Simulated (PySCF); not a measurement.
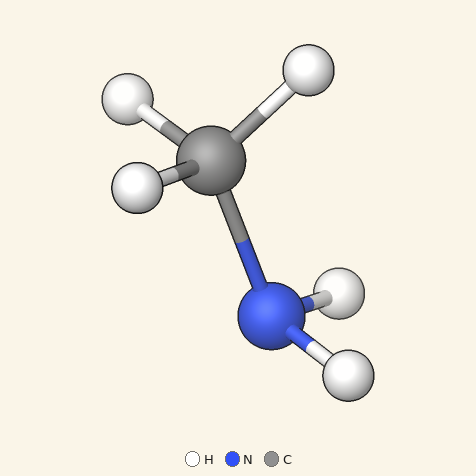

The picture shows a molecular structure as a ball-and-stick model. Every bond is drawn as one stick, whatever its order.

The computed structure is the end point of a PBE0-D4/def2-TZVP optimisation. No frequency run is at hand to confirm it as a minimum.

Give the formula.

Answer. CH5N, 7 atoms: 1 carbon, 5 hydrogen and 1 nitrogen.

Which point group does it belong to?

Answer. Cs.

Count the bonded pairs by element.

Answer. 3 C–H, 2 N–H, 1 C–N. Sticks follow a distance rule.

Timing: the PBE0-D4/def2-TZVP relaxation behind this (7 atoms in its input) needed 9.3 s of wall time on 4 threads of Arm Neoverse V2. The host was shared, so the time is rough.
